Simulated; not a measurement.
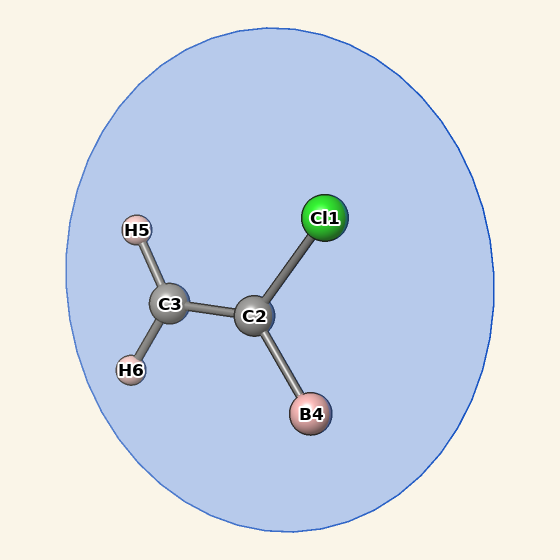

A disc through the centre of mass is drawn in. Depth is shown by fading: the farther an atom, the more it takes the colour of the background. The computed structure is the end point of a PBE-D4/def2-SVP optimisation. No frequency run is at hand to confirm it as a minimum.

Question: Is the plane of the disc a mirror plane of the structure?

Answer: Yes. The reflection leaves Cl1, C2, C3, B4, H5, H6 in place. The point group is Cs.

The run behind this (6 atoms in its input) took 23 s of wall time on 2 threads of Intel Xeon. The host was shared with other jobs. The program was a development build.
